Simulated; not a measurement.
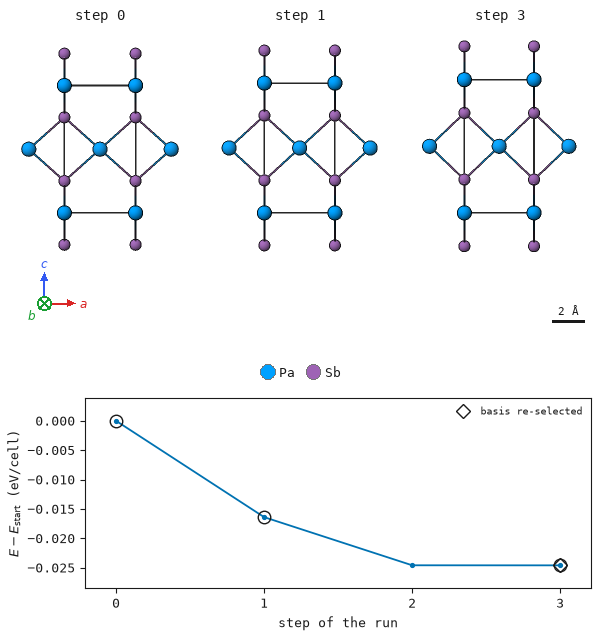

Frames of a relaxation of crystalline PaSb (built on the PtS type) (coarse preliminary run), marked on the history of the run. The picture is a ball-and-stick view of the cell of the calculation, seen along the b axis.

Case: volume 41.502 Å^3/atom.

Computed with DFT LDA, scalar-relativistic, plane waves, PAW. Settings: plane-wave cutoff 420 eV; k-point mesh 4 × 4 × 4; occupations gaussian; smearing width 0.05 eV; collinear spin; cell relaxed at fixed volume; force threshold 0.04 eV/Å; at most 40 steps.

What happens along the run?

The atoms keep their places relative to the cell (all moves are under 0.005 Å). The drawn cell changes at constant volume: a = b 4.528 → 4.427 Å (−2.2 %), c 8.098 → 8.470 Å (+4.6 %). Some distances before and after: Pa–Sb 3.037 → 3.063 Å. Among the angles between lasting bonds that change: Sb–Pa–Sb 96.4° → 92.5°, Pa–Sb–Pa 96.4° → 92.5°, Sb–Pa–Sb 83.6° → 87.5°. The space group stays P4_2/mmc (No. 131). Over 2 accepted moves (3 points after the start) the energy falls by 24.6 meV per cell of the calculation. All forces vanish by symmetry, so only the cell relaxes. The pressure goes from −4.13 to −5.03 GPa. At 1 point the geometry stayed and the basis and grid were re-selected for the new cell (energy shift of less than 0.05 meV per cell of the calculation at most each time). Cost: 39 s on 4 threads of Arm Neoverse N1, on a shared host, peak memory 0.71 GiB. From step 0 to 1: energy −16.4 meV per cell of the calculation. From step 1 to 3: energy −8.2 meV per cell of the calculation.

| step | E − E(0), meV/atom | pressure, GPa | note |
| --- | --- | --- | --- |
| 0 | 0.00 | -4.13 |  |
| 1 | -4.10 | -4.49 |  |
| 2 | -6.15 | -5.03 |  |
| 3 | -6.15 | -5.03 | same geometry, new basis |
